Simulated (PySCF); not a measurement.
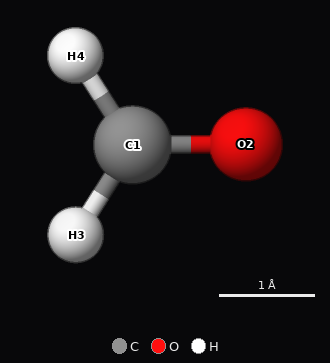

Figure 1. The input geometry of run A (ball-and-stick view, seen on its broad side; atoms are numbered from 1 in the order of the input).

# Two runs on CH2O

System: CH2O, SMILES C=O.
Method of run A: TDDFT B3LYP/def2-SVPD, vertical, gas phase, core orbitals frozen in the response (PySCF 2.14.0).

The geometry comes from this level: PBE0-D3(BJ)/def2-SVP. Text and figures count atoms from 1; the logs count them from 0 in places.

## Input, run A
```
{"job": {"kind": "uv", "xc": "B3LYP", "basis": "def2-SVPD", "ip": true}, "charge": 0, "multiplicity": 1}
C      0.022736    -0.022651    -0.007537
O      1.214490    -0.121810    -0.029356
H     -0.638645    -0.556559    -0.736910
H     -0.515291     0.610571     0.743340
```

The first line tells a small driver script what to run in PySCF; the rest is the geometry in Å.

Launched with:
```bash
OMP_NUM_THREADS=1 python <driver script> task.json out
```

Hardware: 1 CPU thread, shared host.

## Output (run A)
```
coarse grid: 3416 points
cycle   1  E = -114.2963681028  dE =  2.054e-01  |g| = 7.102e-01  |ddm| = 2.188e+00
cycle   2  E = -113.7929922489  dE =  5.034e-01  |g| = 1.713e+00  |ddm| = 1.489e+00
cycle   3  E = -114.4008142319  dE = -6.078e-01  |g| = 3.180e-02  |ddm| = 1.094e+00
cycle   4  E = -114.4009639230  dE = -1.497e-04  |g| = 2.195e-02  |ddm| = 5.876e-02
cycle   5  E = -114.4010753725  dE = -1.114e-04  |g| = 5.858e-03  |ddm| = 2.149e-02
cycle   6  E = -114.4010827922  dE = -7.420e-06  |g| = 1.250e-03  |ddm| = 5.201e-03
final grid: 33160 points
cycle   7  E = -114.4266457517  dE = -2.343e-06  |g| = 5.202e-03  |ddm| = 1.816e-02
cycle   8  E = -114.4266256645  dE =  2.009e-05  |g| = 1.146e-02  |ddm| = 1.001e-02
cycle   9  E = -114.4266509282  dE = -2.526e-05  |g| = 4.521e-04  |ddm| = 6.875e-03
cycle  10  E = -114.4266509792  dE = -5.106e-08  |g| = 3.702e-05  |ddm| = 4.535e-04
cycle  11  E = -114.4266509796  dE = -3.959e-10  |g| = 1.238e-05  |ddm| = 5.990e-05
converged SCF energy = -114.4266509796

Static polarisability (au): isotropic 17.718, principal 12.804 18.049 22.300

Singlet excitations
state   eV       nm        f      main configurations
  1   4.0171    308.6   0.00000   H->L 1.00
  2   7.1352    173.8   0.03763   H->L+1 0.99
  3   8.6641    143.1   0.04920   H->L+3 0.98
  4   8.7320    142.0   0.09399   H->L+2 0.99
  5   9.1422    135.6   0.00039   H-2->L 0.99
  6   9.3903    132.0   0.00000   H->L+4 1.00
  7   9.5872    129.3   0.10011   H-1->L 0.77, H->L+7 0.19
  8   9.9902    124.1   0.04117   H->L+5 0.96
  9  10.0777    123.0   0.00000   H-3->L 0.99
 10  10.6671    116.2   0.02249   H->L+6 0.97

Triplet excitations (Tamm-Dancoff, eV): 3.3588 6.0423 6.8880 8.0243
Vertical ionisation energy (delta-SCF) = 10.9435 eV
Vertical electron affinity (delta-SCF) = -1.1496 eV
```

For run B the input was changed thus:
```diff
-"xc": "B3LYP"
+"xc": "wB97X-D"
```

How does run B compare with run A?

The total energies belong to different methods, so their difference says nothing on which is more stable or more accurate. The HOMO goes from −7.69 to −9.84 eV. The LUMO goes from −1.70 to 0.60 eV. The dipole moment goes from 2.39 to 2.46 D. The lowest excitation goes from 4.02 to 4.07 eV. The strongest computed line goes from 9.59 to 9.25 eV (the strongest in each run, whichever transition that is). The functional changes from B3LYP to wB97X-D. The SCF takes 13 iterations against 11.

## Output (run B)
```
coarse grid: 3416 points
cycle   1  E = -114.2459222442  dE =  1.890e-01  |g| = 7.385e-01  |ddm| = 2.058e+00
cycle   2  E = -114.0832886586  dE =  1.626e-01  |g| = 1.224e+00  |ddm| = 1.217e+00
cycle   3  E = -114.3627089792  dE = -2.794e-01  |g| = 3.344e-02  |ddm| = 7.702e-01
cycle   4  E = -114.3629615156  dE = -2.525e-04  |g| = 1.339e-02  |ddm| = 4.721e-02
cycle   5  E = -114.3630022802  dE = -4.076e-05  |g| = 4.075e-03  |ddm| = 1.578e-02
cycle   6  E = -114.3630069756  dE = -4.695e-06  |g| = 9.284e-04  |ddm| = 5.804e-03
final grid: 33160 points
cycle   7  E = -114.3851868492  dE = -2.967e-05  |g| = 2.270e-03  |ddm| = 3.013e-02
cycle   8  E = -114.3851874678  dE = -6.186e-07  |g| = 2.301e-03  |ddm| = 7.331e-03
cycle   9  E = -114.3851884538  dE = -9.860e-07  |g| = 6.153e-04  |ddm| = 1.665e-03
cycle  10  E = -114.3851885493  dE = -9.544e-08  |g| = 1.341e-04  |ddm| = 7.922e-04
cycle  11  E = -114.3851885560  dE = -6.761e-09  |g| = 3.726e-05  |ddm| = 2.172e-04
cycle  12  E = -114.3851885570  dE = -1.004e-09  |g| = 6.770e-06  |ddm| = 9.130e-05
cycle  13  E = -114.3851885571  dE = -9.439e-11  |g| = 3.128e-06  |ddm| = 2.287e-05
converged SCF energy = -114.3851885571

Static polarisability (au): isotropic 17.442, principal 12.779 17.627 21.918

Singlet excitations
state   eV       nm        f      main configurations
  1   4.0710    304.6   0.00000   H->L 0.99
  2   7.6976    161.1   0.03409   H->L+1 0.97
  3   9.1887    134.9   0.06995   H->L+3 0.92
  4   9.2535    134.0   0.11376   H->L+2 0.99
  5   9.3116    133.2   0.00021   H-2->L 0.99
  6   9.7780    126.8   0.10776   H-1->L 0.83, H->L+7 0.12
  7   9.8137    126.3   0.00000   H->L+4 0.99
  8  10.2686    120.7   0.00000   H-3->L 0.99
  9  10.4896    118.2   0.03584   H->L+5 0.91
 10  11.1241    111.5   0.02911   H->L+6 0.98

Triplet excitations (Tamm-Dancoff, eV): 3.4648 6.1639 7.5222 8.2538
Vertical ionisation energy (delta-SCF) = 10.9068 eV
```

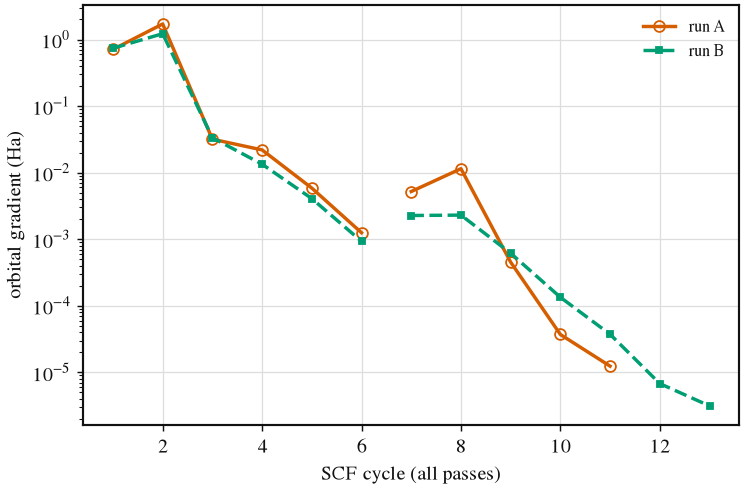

Figure 2. Convergence of the two runs: orbital gradient against the SCF cycle. A break in a curve parts two SCF passes (coarse and final grid). Run A takes 11 cycles in all, and run B takes 13.

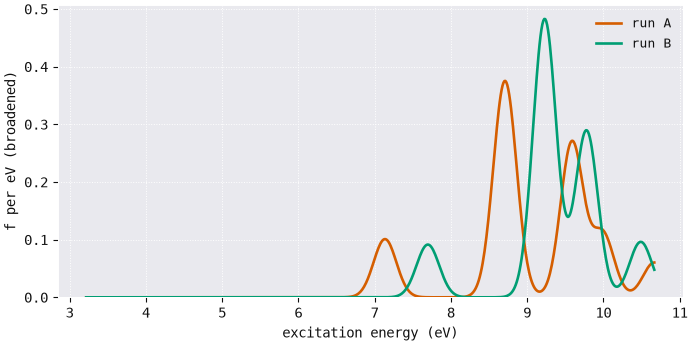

Figure 3. Absorption of the two runs from their computed states, each broadened by a Gaussian of 0.35 eV full width; the range ends where the shorter list of states ends.

## The two runs side by side

| quantity | run A | run B |
| --- | --- | --- |
| outcome | converged | converged |
| total energy (hartree) | −114.426651 | −114.385189 |
| HOMO (eV) | −7.69 | −9.84 |
| LUMO (eV) | −1.70 | 0.60 |
| dipole moment (D) | 2.39 | 2.46 |
| lowest excitation (eV) | 4.02 | 4.07 |
| SCF iterations | 11 | 13 |
| strongest computed line (eV) | 9.59 | 9.25 |
| basis functions | 59 | 59 |
| wall time (shared host) | 5.5 s | 3.7 s |

Hardware used for the timed runs behind this: one thread of Intel Xeon Platinum 8259CL. The machines were shared with other jobs.
